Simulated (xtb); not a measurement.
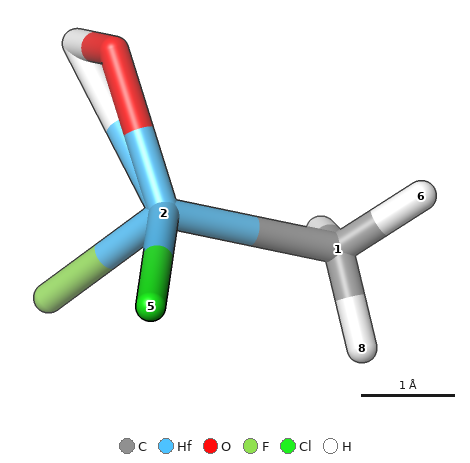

The structure as given in the input (stick view, seen at a tilt; atoms are numbered from 1 in the order of the input). Sticks mark near contacts. Bond lengths as drawn: Cl–Hf 2.27 Å, C–H 1.10 Å, C–Hf 2.20 Å, F–Hf 1.89 Å, Hf–O 1.86 Å, H–Hf 2.40 Å and H–O 0.96 Å.

**Energy and gradient calculation of CH$_{4}$ClFHfO (charge +1)**

The run: energy and gradient calculation of CH$_{4}$ClFHfO, charge +1, multiplicity 2. Method and program: GFN0-xTB (xtb 6.7.1).

The geometry is that of the parent species in another charge or spin state. The geometry comes from this level: GFN2-xTB.

## Input (start.xyz)
```
9

C     -1.34220000    -0.26747000    -0.18140000
Hf     0.69071000     0.55931000    -0.01341000
O      1.46516000    -0.10046000     1.54511000
F      1.62144000    -0.50678000    -1.26213000
Cl     0.92023000     2.68097000    -0.78743000
H     -2.08875000     0.01476000     0.57076000
H     -1.26293000    -1.36420000    -0.15454000
H     -1.75804000    -0.00205000    -1.16678000
H      1.75439000    -1.01408000     1.44983000
```

## File input.inp
```
$chrg 1
$spin 1
$end
```

Machine: 1 thread of Intel Xeon @ 2.50GHz (Skylake/Cascade Lake), 176 GiB of memory available, shared host.

Launch command:
```bash
xtb -I input.inp --grad --gfn 0 -- start.xyz | tee start.out
```

## Log
```
* xtb version 6.7.1
   ID    Z sym.   atoms
    1    6 C      1
    2   72 Hf     2
    3    8 O      3
    4    9 F      4
    5   17 Cl     5
    6    1 H      6-9

           -------------------------------------------------
          |                Calculation Setup                |
           -------------------------------------------------

          program call               : xtb -I input.inp --grad --gfn 0 -- start.xyz
          coordinate file            : start.xyz
          omp threads                :                     1

           -------------------------------------------------
          |                 G F N 0 - x T B                 |
           -------------------------------------------------

      * Hamiltonian:
        H0-scaling (s, p, d)           2.000000    2.486800    2.270000
        zeta-weighting                 1.000000
      * Dispersion:
        s8                             2.850000
        a1                             0.800000
        a2                             4.600000
        s9                             0.000000
      * Repulsion:
        kExp                           1.500000
        rExp                           1.000000
      * Coulomb:
        alpha                          0.000000
        third order                    atomic
        anisotropic                    false
      * Polar bond correction:
        rad-shift                      0.053700
        strength                      -0.012900
        en-exp                         3.484700
        en-scale                       0.509700

          ...................................................
          :                      SETUP                      :
          :.................................................:
          :  # basis functions                  40          :
          :  # atomic orbitals                  38          :
          :  # shells                           20          :
          :  # electrons                        31          :
          :  electronic temp.          300.0000000     K    :
          :  accuracy                    1.0000000          :
          :  -> integral cutoff          0.2500000E+02      :
          :  -> integral neglect         0.1000000E-07      :
          ...................................................
  Checking positiv definite overlap ...  done.

         #    Occupation            Energy/Eh            Energy/eV
      -------------------------------------------------------------
         1        2.0000           -0.9946801             -27.0666
       ...           ...                  ...                  ...
        10        2.0000           -0.4554084             -12.3923
        11        2.0000           -0.4423511             -12.0370
        12        2.0000           -0.4419399             -12.0258
        13        2.0000           -0.4417670             -12.0211
        14        1.9999           -0.4328039             -11.7772
        15        1.9998           -0.4324190             -11.7667
        16        1.0004           -0.4168247             -11.3424 (HOMO)
        17                         -0.2934837              -7.9861 (LUMO)
        18                         -0.2830127              -7.7012
        19                         -0.2479974              -6.7484
        20                         -0.2293737              -6.2416
        21                         -0.1943381              -5.2882
       ...                                ...                  ...
        38                          0.8964440              24.3935
      -------------------------------------------------------------
                  HL-Gap            0.1233410 Eh            3.3563 eV
             Fermi-level            0.0000000 Eh            0.0000 eV

 EHT (total)                   0 d,  0 h,  0 min,  0.004 sec
 EHT setup                      ...        0 min,  0.000 sec (  2.513%)
 Coordination number            ...        0 min,  0.000 sec (  0.994%)
 EEQ model density              ...        0 min,  0.000 sec (  0.879%)
 D4 Dispersion                  ...        0 min,  0.000 sec (  3.371%)
 Integral evaluation            ...        0 min,  0.001 sec ( 29.211%)
 Cholesky factorization         ...        0 min,  0.000 sec (  1.752%)
 Zeroth order Hamiltonian       ...        0 min,  0.000 sec ( 10.918%)
 Gradient calculation           ...        0 min,  0.002 sec ( 45.213%)

         :::::::::::::::::::::::::::::::::::::::::::::::::::::
         ::                     SUMMARY                     ::
         :::::::::::::::::::::::::::::::::::::::::::::::::::::
         :: total energy             -15.802307959072 Eh    ::
         :: gradient norm              0.067024660590 Eh/a0 ::
         :: HOMO-LUMO gap              3.356279764811 eV    ::
         ::.................................................::
         :: H0 energy                -17.088947166016 Eh    ::
         :: repulsion energy           0.100615879067 Eh    ::
         :: electrostat energy         1.187817646270 Eh    ::
         :: -> Gsolv                   0.000000000000 Eh    ::
         ::    -> Gsasa                0.000000000000 Eh    ::
         ::    -> Gshift               0.000000000000 Eh    ::
         :: dispersion energy         -0.001794318393 Eh    ::
         :: short-range corr.         -0.000000000000 Eh    ::
         :: add. restraining           0.000000000000 Eh    ::
         :: total charge               1.000000000000 e     ::
         :::::::::::::::::::::::::::::::::::::::::::::::::::::

           -------------------------------------------------
          |                Property Printout                |
           -------------------------------------------------

    * Orbital Energies and Occupations

         #    Occupation            Energy/Eh            Energy/eV
      -------------------------------------------------------------
         1        2.0000           -0.9946801             -27.0666
       ...           ...                  ...                  ...
         4        2.0000           -0.6270991             -17.0642
         5        2.0000           -0.5297075             -14.4141
         6        2.0000           -0.5255572             -14.3011
         7        2.0000           -0.5255038             -14.2997
         8        2.0000           -0.4617875             -12.5659
         9        2.0000           -0.4555561             -12.3963
        10        2.0000           -0.4554084             -12.3923
        11        2.0000           -0.4423511             -12.0370
        12        2.0000           -0.4419399             -12.0258
        13        2.0000           -0.4417670             -12.0211
        14        1.9999           -0.4328039             -11.7772
        15        1.9998           -0.4324190             -11.7667
        16        1.0004           -0.4168247             -11.3424 (HOMO)
        17                         -0.2934837              -7.9861 (LUMO)
        18                         -0.2830127              -7.7012
        19                         -0.2479974              -6.7484
        20                         -0.2293737              -6.2416
        21                         -0.1943381              -5.2882
        22                         -0.1641081              -4.4656
        23                         -0.1493378              -4.0637
        24                         -0.0932666              -2.5379
        25                         -0.0895377              -2.4364
        26                         -0.0646007              -1.7579
        27                         -0.0643282              -1.7505
       ...                                ...                  ...
        38                          0.8964440              24.3935
      -------------------------------------------------------------
                  HL-Gap            0.1233410 Eh            3.3563 eV
             Fermi-level            0.0000000 Eh            0.0000 eV

     #   Z          covCN         q      C6AA      α(0)
     1   6 C        3.570    -0.771    47.786    10.150
     2  72 Hf       3.097     1.209   210.981    29.204
     3   8 O        1.503    -0.605    25.242     6.787
     4   9 F        0.637    -0.224    11.559     3.919
     5  17 Cl       0.731    -0.083    99.581    15.252
     6   1 H        0.925     0.353     0.571     1.182
     7   1 H        0.932     0.332     0.621     1.232
     8   1 H        0.930     0.334     0.615     1.226
     9   1 H        1.017     0.455     0.387     0.972

 Mol. C6AA /au·bohr⁶  :       1784.608995
 Mol. C8AA /au·bohr⁸  :     123111.762625
 Mol. α(0) /au        :         69.924206

Wiberg/Mayer (AO) data.
largest (>0.10) Wiberg bond orders for each atom

 ---------------------------------------------------------------------------
     #   Z sym  total        # sym  WBO       # sym  WBO       # sym  WBO
 ---------------------------------------------------------------------------
     1   6 C    3.340 --     7 H    0.957     8 H    0.954     6 H    0.952
                             2 Hf   0.387
     2  72 Hf   2.455 --     3 O    0.701     5 Cl   0.616     4 F    0.614
                             1 C    0.387
     3   8 O    1.705 --     9 H    0.948     2 Hf   0.701
     4   9 F    0.659 --     2 Hf   0.614
     5  17 Cl   0.689 --     2 Hf   0.616
     6   1 H    0.983 --     1 C    0.952
     7   1 H    0.981 --     1 C    0.957
     8   1 H    0.982 --     1 C    0.954
     9   1 H    0.975 --     3 O    0.948
 ---------------------------------------------------------------------------

Topologies differ in total number of bonds
Writing topology from bond orders to xtbtopo.mol

 dipole moment from electron density (au)
     X       Y       Z
  -2.1967  -0.1612   0.7203  total (Debye):    5.890

           -------------------------------------------------
          | TOTAL ENERGY              -15.802307959072 Eh   |
          | GRADIENT NORM               0.067024660590 Eh/α |
          | HOMO-LUMO GAP               3.356279764811 eV   |
           -------------------------------------------------

------------------------------------------------------------------------
------------------------------------------------------------------------
 total:
 *  cpu-time:     0 d,  0 h,  0 min,  0.016 sec
 * ratio c/w:     1.000 speedup
 SCF:
 *  cpu-time:     0 d,  0 h,  0 min,  0.004 sec
 * ratio c/w:     0.999 speedup
```

## Standard error
```
normal termination of xtb
```

## Results in brief

```tsv
quantity	value
outcome	converged
electrons treated	31
total energy	−15.802308 hartree
dispersion energy	−0.001794 hartree
basis functions	40
largest force	2.711 eV/Å
peak memory	0.07 GiB
```
